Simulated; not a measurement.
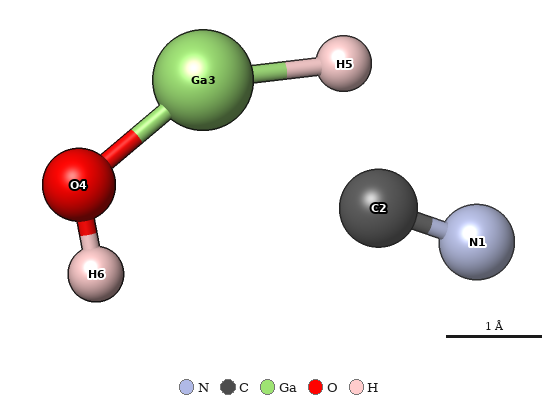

Figure 1. The starting structure (ball-and-stick view, seen at a tilt; atoms are numbered from 1 in the order of the input). Sticks mark near contacts.

## Molecular dynamics, with input and output: CH2GaNO (part 1 of 3)

System: CH2GaNO.
Method: RKS CAM-B3LYP/def2-SVP.

It belongs to a series of runs on one base structure; here: dynamics from the highest image of the converged band. Figures and captions count atoms from 1; the log counts them from 0 in places.

## The input
```yaml
crystal:
  periodic: [false, false, false]
  atoms:
    - { symbol: "N", position_ang: [1.555409, -1.679359, 1.045925] }
    - { symbol: C, position_ang: [0.857984, -0.895941, 0.537983] }
    - { symbol: Ga, position_ang: [-0.032783, 0.835759, -0.892997] }
    - { symbol: O, position_ang: [-1.683755, 1.128743, -0.375529] }
    - { symbol: H, position_ang: [1.304043, 0.015981, -0.680461] }
    - { symbol: H, position_ang: [-2.000888, 0.594816, 0.36508] }
basis:
  gaussian: { orbitals: def2-SVP }
hamiltonian:
  xc: cam_b3lyp
md:
  timestep: 0.5
  n_steps: 200
  ensemble: nve
  temperature: 300.0
  initial_velocities: maxwell_boltzmann
  seed: 10131
```

Run as:
```bash
dft run input.yaml --threads 2 --pin off --max-ram 3072MiB --backend cpu --events-out ev --progress --plain --runs-dir out
```

## Log
```
Engine: dft, aarch64-unknown-linux-gnu
Functional definition: CAM-B3LYP
  parameter alpha = 0.19
  parameter beta = 0.46
  parameter omega = 0.33/bohr
  parameter ac = 0.81
  exchange = (1 - alpha - beta)*b88_x + beta*b88_x_sr(omega) + alpha*exact_x + beta*exact_x_lr(omega)
  correlation = (1 - ac)*vwn5_c + ac*lyp_c
912 factors; integrals over basis functions are off by at most 2.6e-4 eV
247 factors; integrals over basis functions are off by at most 1.7e-6 eV
mean field evaluation 1: about -56963.6172 eV, gradient 6.5e1 eV
mean field evaluation 2: about -56946.5842 eV, gradient 1.1e2 eV
mean field evaluation 4: about -56972.4292 eV, gradient 8.7e0 eV
mean field evaluation 8: about -56972.6170 eV, gradient 2.3e-1 eV
mean field evaluation 16: about -56972.6171 eV, gradient 5.2e-5 eV
mean field -56972.61714187 eV, -2093.7050625367 hartree, gradient 5.2e-5 eV, S^2 0.000000; 0 other end points of the search recorded, 0 dependent functions left out
the calculation of the forces begins
reference -56972.61724624 eV, -2093.7050663723 hartree; 27, 27 occupied and 57, 57 virtual orbitals, 912 factors
md step     0: t =     0.00 fs  T =   300.0 K  F+E_penalty+E_count = -56972.61714187 eV  E_kin = 0.155112 eV  conserved = -56972.46202987 eV  (29 SCF iters)
these checks for a lower state are left out or cut short: starts, cluster_reference, orbital_swaps, neighbouring_geometries, increment
912 factors; integrals over basis functions are off by at most 2.7e-4 eV
247 factors; integrals over basis functions are off by at most 1.6e-6 eV
mean field -56972.61292632 eV, -2093.7049076180 hartree, gradient 1.3e-5 eV, S^2 0.000000; 0 other end points of the search recorded, 0 dependent functions left out
the calculation of the forces begins
reference -56972.61303074 eV, -2093.7049114554 hartree; 27, 27 occupied and 57, 57 virtual orbitals, 912 factors
md step     1: t =     0.50 fs  T =   292.1 K  F+E_penalty+E_count = -56972.61292632 eV  E_kin = 0.151016 eV  conserved = -56972.46191034 eV  (36 SCF iters)
[... from here on the SCF iterations and repeated set-up lines of each step are left out, up to the last step ...]
md step     2: t =     1.00 fs  T =   272.1 K  F+E_penalty+E_count = -56972.60225226 eV  E_kin = 0.140707 eV  conserved = -56972.46154524 eV  (36 SCF iters)
md step     3: t =     1.50 fs  T =   250.7 K  F+E_penalty+E_count = -56972.59077041 eV  E_kin = 0.129643 eV  conserved = -56972.46112705 eV  (36 SCF iters)
md step     4: t =     2.00 fs  T =   239.7 K  F+E_penalty+E_count = -56972.58484262 eV  E_kin = 0.123922 eV  conserved = -56972.46092073 eV  (36 SCF iters)
md step     5: t =     2.50 fs  T =   244.8 K  F+E_penalty+E_count = -56972.58761201 eV  E_kin = 0.126561 eV  conserved = -56972.46105099 eV  (36 SCF iters)
md step     6: t =     3.00 fs  T =   262.6 K  F+E_penalty+E_count = -56972.59717320 eV  E_kin = 0.135781 eV  conserved = -56972.46139180 eV  (36 SCF iters)
md step     7: t =     3.50 fs  T =   283.7 K  F+E_penalty+E_count = -56972.60839290 eV  E_kin = 0.146703 eV  conserved = -56972.46168952 eV  (36 SCF iters)
md step     8: t =     4.00 fs  T =   299.6 K  F+E_penalty+E_count = -56972.61666912 eV  E_kin = 0.154900 eV  conserved = -56972.46176931 eV  (36 SCF iters)
md step     9: t =     4.50 fs  T =   307.6 K  F+E_penalty+E_count = -56972.62064008 eV  E_kin = 0.159017 eV  conserved = -56972.46162287 eV  (36 SCF iters)
md step    10: t =     5.00 fs  T =   311.6 K  F+E_penalty+E_count = -56972.62244927 eV  E_kin = 0.161095 eV  conserved = -56972.46135400 eV  (36 SCF iters)
md step    11: t =     5.50 fs  T =   319.4 K  F+E_penalty+E_count = -56972.62623545 eV  E_kin = 0.165147 eV  conserved = -56972.46108857 eV  (36 SCF iters)
md step    12: t =     6.00 fs  T =   339.0 K  F+E_penalty+E_count = -56972.63617903 eV  E_kin = 0.175259 eV  conserved = -56972.46091975 eV  (37 SCF iters)
md step    13: t =     6.50 fs  T =   375.4 K  F+E_penalty+E_count = -56972.65499565 eV  E_kin = 0.194103 eV  conserved = -56972.46089296 eV  (37 SCF iters)
md step    14: t =     7.00 fs  T =   429.7 K  F+E_penalty+E_count = -56972.68317202 eV  E_kin = 0.222163 eV  conserved = -56972.46100927 eV  (37 SCF iters)
md step    15: t =     7.50 fs  T =   498.4 K  F+E_penalty+E_count = -56972.71894465 eV  E_kin = 0.257717 eV  conserved = -56972.46122722 eV  (37 SCF iters)
md step    16: t =     8.00 fs  T =   575.5 K  F+E_penalty+E_count = -56972.75899627 eV  E_kin = 0.297534 eV  conserved = -56972.46146187 eV  (30 SCF iters)
md step    17: t =     8.50 fs  T =   654.2 K  F+E_penalty+E_count = -56972.79985022 eV  E_kin = 0.338257 eV  conserved = -56972.46159368 eV  (37 SCF iters)
md step    18: t =     9.00 fs  T =   731.6 K  F+E_penalty+E_count = -56972.83975364 eV  E_kin = 0.378243 eV  conserved = -56972.46151095 eV  (37 SCF iters)
md step    19: t =     9.50 fs  T =   810.7 K  F+E_penalty+E_count = -56972.88034436 eV  E_kin = 0.419154 eV  conserved = -56972.46119031 eV  (36 SCF iters)
md step    20: t =    10.00 fs  T =   901.5 K  F+E_penalty+E_count = -56972.92688567 eV  E_kin = 0.466120 eV  conserved = -56972.46076544 eV  (36 SCF iters)
md step    21: t =    10.50 fs  T =  1016.6 K  F+E_penalty+E_count = -56972.98613306 eV  E_kin = 0.525644 eV  conserved = -56972.46048921 eV  (37 SCF iters)
md step    22: t =    11.00 fs  T =  1164.3 K  F+E_penalty+E_count = -56973.06252899 eV  E_kin = 0.601971 eV  conserved = -56972.46055802 eV  (36 SCF iters)
md step    23: t =    11.50 fs  T =  1343.0 K  F+E_penalty+E_count = -56973.15531300 eV  E_kin = 0.694364 eV  conserved = -56972.46094857 eV  (36 SCF iters)
md step    24: t =    12.00 fs  T =  1542.3 K  F+E_penalty+E_count = -56973.25886252 eV  E_kin = 0.797414 eV  conserved = -56972.46144897 eV  (36 SCF iters)
md step    25: t =    12.50 fs  T =  1748.4 K  F+E_penalty+E_count = -56973.36583514 eV  E_kin = 0.903992 eV  conserved = -56972.46184273 eV  (35 SCF iters)
md step    26: t =    13.00 fs  T =  1950.4 K  F+E_penalty+E_count = -56973.47048010 eV  E_kin = 1.008434 eV  conserved = -56972.46204625 eV  (35 SCF iters)
md step    27: t =    13.50 fs  T =  2142.9 K  F+E_penalty+E_count = -56973.57004509 eV  E_kin = 1.107941 eV  conserved = -56972.46210394 eV  (34 SCF iters)
md step    28: t =    14.00 fs  T =  2324.9 K  F+E_penalty+E_count = -56973.66420308 eV  E_kin = 1.202092 eV  conserved = -56972.46211124 eV  (35 SCF iters)
md step    29: t =    14.50 fs  T =  2497.8 K  F+E_penalty+E_count = -56973.75359329 eV  E_kin = 1.291445 eV  conserved = -56972.46214853 eV  (34 SCF iters)
md step    30: t =    15.00 fs  T =  2661.8 K  F+E_penalty+E_count = -56973.83849126 eV  E_kin = 1.376233 eV  conserved = -56972.46225833 eV  (34 SCF iters)
md step    31: t =    15.50 fs  T =  2815.2 K  F+E_penalty+E_count = -56973.91802642 eV  E_kin = 1.455575 eV  conserved = -56972.46245191 eV  (34 SCF iters)
md step    32: t =    16.00 fs  T =  2953.8 K  F+E_penalty+E_count = -56973.98994897 eV  E_kin = 1.527240 eV  conserved = -56972.46270909 eV  (34 SCF iters)
md step    33: t =    16.50 fs  T =  3071.2 K  F+E_penalty+E_count = -56974.05093727 eV  E_kin = 1.587957 eV  conserved = -56972.46297989 eV  (28 SCF iters)
md step    34: t =    17.00 fs  T =  3160.8 K  F+E_penalty+E_count = -56974.09745463 eV  E_kin = 1.634282 eV  conserved = -56972.46317306 eV  (35 SCF iters)
md step    35: t =    17.50 fs  T =  3218.3 K  F+E_penalty+E_count = -56974.12718656 eV  E_kin = 1.664006 eV  conserved = -56972.46318087 eV  (35 SCF iters)
md step    36: t =    18.00 fs  T =  3245.0 K  F+E_penalty+E_count = -56974.14071026 eV  E_kin = 1.677779 eV  conserved = -56972.46293101 eV  (35 SCF iters)
md step    37: t =    18.50 fs  T =  3249.4 K  F+E_penalty+E_count = -56974.14251389 eV  E_kin = 1.680044 eV  conserved = -56972.46246956 eV  (35 SCF iters)
md step    38: t =    19.00 fs  T =  3245.7 K  F+E_penalty+E_count = -56974.14014963 eV  E_kin = 1.678151 eV  conserved = -56972.46199848 eV  (33 SCF iters)
md step    39: t =    19.50 fs  T =  3248.0 K  F+E_penalty+E_count = -56974.14111241 eV  E_kin = 1.679341 eV  conserved = -56972.46177103 eV  (33 SCF iters)
md step    40: t =    20.00 fs  T =  3263.2 K  F+E_penalty+E_count = -56974.14907573 eV  E_kin = 1.687185 eV  conserved = -56972.46189119 eV  (33 SCF iters)
md step    41: t =    20.50 fs  T =  3288.2 K  F+E_penalty+E_count = -56974.16237580 eV  E_kin = 1.700155 eV  conserved = -56972.46222069 eV  (34 SCF iters)
md step    42: t =    21.00 fs  T =  3314.2 K  F+E_penalty+E_count = -56974.17606171 eV  E_kin = 1.713559 eV  conserved = -56972.46250286 eV  (34 SCF iters)
md step    43: t =    21.50 fs  T =  3332.8 K  F+E_penalty+E_count = -56974.18574258 eV  E_kin = 1.723180 eV  conserved = -56972.46256276 eV  (34 SCF iters)
md step    44: t =    22.00 fs  T =  3342.0 K  F+E_penalty+E_count = -56974.19031840 eV  E_kin = 1.727927 eV  conserved = -56972.46239172 eV  (34 SCF iters)
md step    45: t =    22.50 fs  T =  3346.3 K  F+E_penalty+E_count = -56974.19225927 eV  E_kin = 1.730165 eV  conserved = -56972.46209429 eV  (33 SCF iters)
md step    46: t =    23.00 fs  T =  3354.2 K  F+E_penalty+E_count = -56974.19608205 eV  E_kin = 1.734281 eV  conserved = -56972.46180118 eV  (33 SCF iters)
md step    47: t =    23.50 fs  T =  3374.4 K  F+E_penalty+E_count = -56974.20631635 eV  E_kin = 1.744702 eV  conserved = -56972.46161445 eV  (33 SCF iters)
md step    48: t =    24.00 fs  T =  3412.2 K  F+E_penalty+E_count = -56974.22585145 eV  E_kin = 1.764260 eV  conserved = -56972.46159100 eV  (33 SCF iters)
md step    49: t =    24.50 fs  T =  3468.3 K  F+E_penalty+E_count = -56974.25498954 eV  E_kin = 1.793248 eV  conserved = -56972.46174161 eV  (33 SCF iters)
md step    50: t =    25.00 fs  T =  3537.9 K  F+E_penalty+E_count = -56974.29126052 eV  E_kin = 1.829229 eV  conserved = -56972.46203175 eV  (28 SCF iters)
md step    51: t =    25.50 fs  T =  3612.2 K  F+E_penalty+E_count = -56974.33001378 eV  E_kin = 1.867639 eV  conserved = -56972.46237458 eV  (33 SCF iters)
md step    52: t =    26.00 fs  T =  3680.9 K  F+E_penalty+E_count = -56974.36583015 eV  E_kin = 1.903189 eV  conserved = -56972.46264107 eV  (33 SCF iters)
md step    53: t =    26.50 fs  T =  3736.4 K  F+E_penalty+E_count = -56974.39455250 eV  E_kin = 1.931849 eV  conserved = -56972.46270305 eV  (33 SCF iters)
md step    54: t =    27.00 fs  T =  3776.6 K  F+E_penalty+E_count = -56974.41518588 eV  E_kin = 1.952662 eV  conserved = -56972.46252408 eV  (33 SCF iters)
md step    55: t =    27.50 fs  T =  3806.4 K  F+E_penalty+E_count = -56974.43030941 eV  E_kin = 1.968070 eV  conserved = -56972.46223900 eV  (33 SCF iters)
md step    56: t =    28.00 fs  T =  3833.1 K  F+E_penalty+E_count = -56974.44394881 eV  E_kin = 1.981845 eV  conserved = -56972.46210403 eV  (33 SCF iters)
md step    57: t =    28.50 fs  T =  3859.4 K  F+E_penalty+E_count = -56974.45776130 eV  E_kin = 1.995465 eV  conserved = -56972.46229667 eV  (33 SCF iters)
md step    58: t =    29.00 fs  T =  3879.3 K  F+E_penalty+E_count = -56974.46847398 eV  E_kin = 2.005736 eV  conserved = -56972.46273848 eV  (34 SCF iters)
md step    59: t =    29.50 fs  T =  3879.5 K  F+E_penalty+E_count = -56974.46903889 eV  E_kin = 2.005880 eV  conserved = -56972.46315922 eV  (34 SCF iters)
md step    60: t =    30.00 fs  T =  3847.5 K  F+E_penalty+E_count = -56974.45263657 eV  E_kin = 1.989321 eV  conserved = -56972.46331556 eV  (34 SCF iters)
md step    61: t =    30.50 fs  T =  3777.7 K  F+E_penalty+E_count = -56974.41634946 eV  E_kin = 1.953204 eV  conserved = -56972.46314542 eV  (35 SCF iters)
md step    62: t =    31.00 fs  T =  3673.8 K  F+E_penalty+E_count = -56974.36225005 eV  E_kin = 1.899506 eV  conserved = -56972.46274380 eV  (34 SCF iters)
md step    63: t =    31.50 fs  T =  3546.8 K  F+E_penalty+E_count = -56974.29609345 eV  E_kin = 1.833835 eV  conserved = -56972.46225872 eV  (33 SCF iters)
md step    64: t =    32.00 fs  T =  3410.2 K  F+E_penalty+E_count = -56974.22503300 eV  E_kin = 1.763208 eV  conserved = -56972.46182501 eV  (33 SCF iters)
md step    65: t =    32.50 fs  T =  3276.3 K  F+E_penalty+E_count = -56974.15549428 eV  E_kin = 1.693963 eV  conserved = -56972.46153096 eV  (33 SCF iters)
md step    66: t =    33.00 fs  T =  3153.2 K  F+E_penalty+E_count = -56974.09175159 eV  E_kin = 1.630337 eV  conserved = -56972.46141455 eV  (33 SCF iters)
md step    67: t =    33.50 fs  T =  3044.0 K  F+E_penalty+E_count = -56974.03532221 eV  E_kin = 1.573859 eV  conserved = -56972.46146324 eV  (29 SCF iters)
md step    68: t =    34.00 fs  T =  2946.8 K  F+E_penalty+E_count = -56973.98520592 eV  E_kin = 1.523596 eV  conserved = -56972.46160953 eV  (32 SCF iters)
md step    69: t =    34.50 fs  T =  2857.2 K  F+E_penalty+E_count = -56973.93899877 eV  E_kin = 1.477262 eV  conserved = -56972.46173685 eV  (33 SCF iters)
md step    70: t =    35.00 fs  T =  2771.6 K  F+E_penalty+E_count = -56973.89473922 eV  E_kin = 1.433024 eV  conserved = -56972.46171563 eV  (33 SCF iters)
md step    71: t =    35.50 fs  T =  2691.0 K  F+E_penalty+E_count = -56973.85286211 eV  E_kin = 1.391378 eV  conserved = -56972.46148412 eV  (33 SCF iters)
md step    72: t =    36.00 fs  T =  2622.4 K  F+E_penalty+E_count = -56973.81702976 eV  E_kin = 1.355899 eV  conserved = -56972.46113058 eV  (33 SCF iters)
md step    73: t =    36.50 fs  T =  2575.8 K  F+E_penalty+E_count = -56973.79268773 eV  E_kin = 1.331807 eV  conserved = -56972.46088069 eV  (33 SCF iters)
md step    74: t =    37.00 fs  T =  2558.3 K  F+E_penalty+E_count = -56973.78368355 eV  E_kin = 1.322752 eV  conserved = -56972.46093114 eV  (33 SCF iters)
md step    75: t =    37.50 fs  T =  2568.7 K  F+E_penalty+E_count = -56973.78939248 eV  E_kin = 1.328126 eV  conserved = -56972.46126684 eV  (33 SCF iters)
md step    76: t =    38.00 fs  T =  2598.0 K  F+E_penalty+E_count = -56973.80493137 eV  E_kin = 1.343262 eV  conserved = -56972.46166899 eV  (33 SCF iters)
md step    77: t =    38.50 fs  T =  2635.1 K  F+E_penalty+E_count = -56973.82436066 eV  E_kin = 1.362459 eV  conserved = -56972.46190134 eV  (33 SCF iters)
md step    78: t =    39.00 fs  T =  2673.6 K  F+E_penalty+E_count = -56973.84421183 eV  E_kin = 1.382337 eV  conserved = -56972.46187456 eV  (35 SCF iters)
md step    79: t =    39.50 fs  T =  2714.1 K  F+E_penalty+E_count = -56973.86494200 eV  E_kin = 1.403289 eV  conserved = -56972.46165264 eV  (34 SCF iters)
md step    80: t =    40.00 fs  T =  2763.2 K  F+E_penalty+E_count = -56973.89005824 eV  E_kin = 1.428687 eV  conserved = -56972.46137084 eV  (34 SCF iters)
md step    81: t =    40.50 fs  T =  2829.4 K  F+E_penalty+E_count = -56973.92407024 eV  E_kin = 1.462914 eV  conserved = -56972.46115637 eV  (33 SCF iters)
md step    82: t =    41.00 fs  T =  2919.3 K  F+E_penalty+E_count = -56973.97046736 eV  E_kin = 1.509372 eV  conserved = -56972.46109563 eV  (33 SCF iters)
md step    83: t =    41.50 fs  T =  3034.8 K  F+E_penalty+E_count = -56974.03031466 eV  E_kin = 1.569088 eV  conserved = -56972.46122649 eV  (33 SCF iters)
md step    84: t =    42.00 fs  T =  3172.1 K  F+E_penalty+E_count = -56974.10163519 eV  E_kin = 1.640097 eV  conserved = -56972.46153783 eV  (33 SCF iters)
md step    85: t =    42.50 fs  T =  3322.1 K  F+E_penalty+E_count = -56974.17962326 eV  E_kin = 1.717661 eV  conserved = -56972.46196180 eV  (29 SCF iters)
md step    86: t =    43.00 fs  T =  3472.5 K  F+E_penalty+E_count = -56974.25778206 eV  E_kin = 1.795411 eV  conserved = -56972.46237105 eV  (33 SCF iters)
md step    87: t =    43.50 fs  T =  3611.7 K  F+E_penalty+E_count = -56974.32998225 eV  E_kin = 1.867381 eV  conserved = -56972.46260114 eV  (33 SCF iters)
md step    88: t =    44.00 fs  T =  3733.6 K  F+E_penalty+E_count = -56974.39297596 eV  E_kin = 1.930442 eV  conserved = -56972.46253384 eV  (33 SCF iters)
md step    89: t =    44.50 fs  T =  3840.8 K  F+E_penalty+E_count = -56974.44806298 eV  E_kin = 1.985848 eV  conserved = -56972.46221457 eV  (33 SCF iters)
```

The CAM-B3LYP/def2-SVP dynamics run behind this (6 atoms in its input) took 6.7 min of wall time on 2 threads of Arm Neoverse V1, with a peak memory of 0.19 GiB. The host was shared, so the time is rough. The program was a development build.
